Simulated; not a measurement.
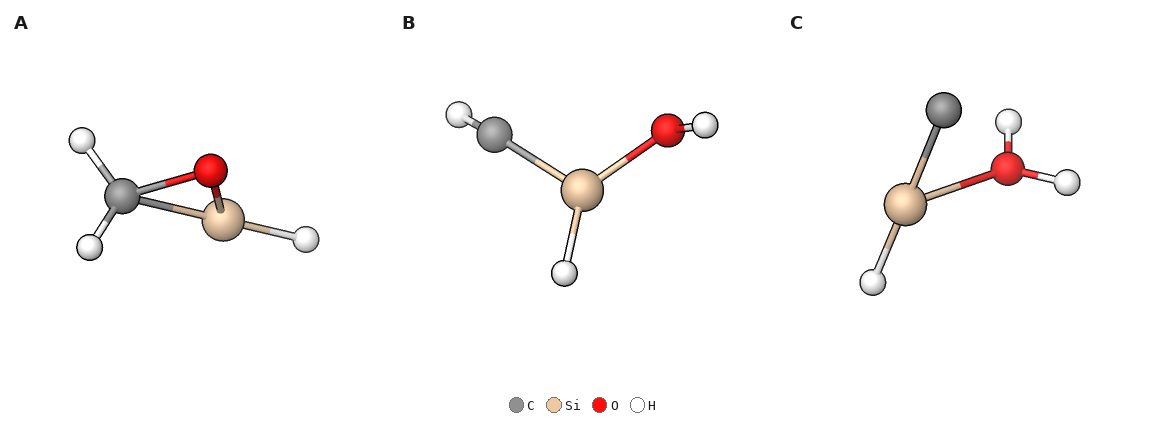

3 stationary structures of one formula. Charge +1, singlet. Geometries: PBE-D4/def2-SVP. Electronic energies: PBE-D4/def2-SVP, without zero-point energy. No frequency run is at hand to confirm each as a minimum.

> Which structure is the most stable?

A is lowest (Cs); B lies 41.1 kcal/mol above it (C1), C lies 92.5 kcal/mol above it.

Cost: 3 timed runs behind this (inputs of 6 atoms) took 9 to 13 s of wall time each, on 2 threads of Arm Neoverse V2. The hosts were shared, so the times are rough. The program was a development build.
